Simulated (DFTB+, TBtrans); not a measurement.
# Li chain with one S atom in line: one junction, three ways to compute it

The conductance of a Li chain with one S atom in line at zero bias, for electrons of each energy, on one geometry, by PBE and DZP basis (SIESTA); PBE and SZP basis (SIESTA); GFN1-xTB (DFTB+). SZ, SZP and DZP are atomic-orbital bases of growing size. Both spins are treated alike.

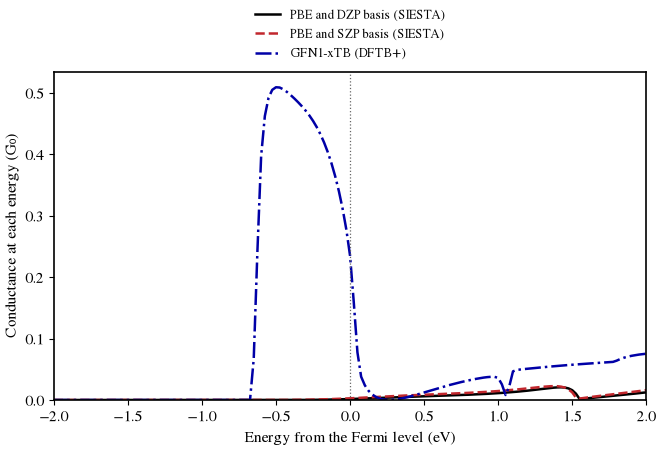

| run | conductance at the Fermi level (G₀ = 2e²/h) |
| --- | --- |
| PBE and DZP basis (SIESTA) | 0.00157 |
| PBE and SZP basis (SIESTA) | 0.00273 |
| GFN1-xTB (DFTB+) | 0.235 |

At the Fermi level the largest conductance, 0.235 G₀ (GFN1-xTB (DFTB+)), is 150 times the smallest, 0.00157 G₀ (PBE and DZP basis (SIESTA)). The largest difference from the first one anywhere in the window is 0.51 G₀.

Wall times in the study that this comes from, which may hold more runs than are used here (Li10S, 11 atoms, k-mesh 1×1×2, transverse mesh 1×1), all on 1 thread of Intel Xeon Platinum 8259CL at 2.50GHz (Skylake/Cascade Lake), shared host:

| program | run | level | basis | wall time |
| --- | --- | --- | --- | --- |
| TBtrans | transmission | PBE | DZP | 0.95 s |
| TBtrans | transmission | PBE | SZP | 0.92 s |
| DFTB+ | whole script | GFN1-xTB | – | 0.45 s |

Each time is that of one step. Some steps read the files of earlier runs, which need not all be listed here.
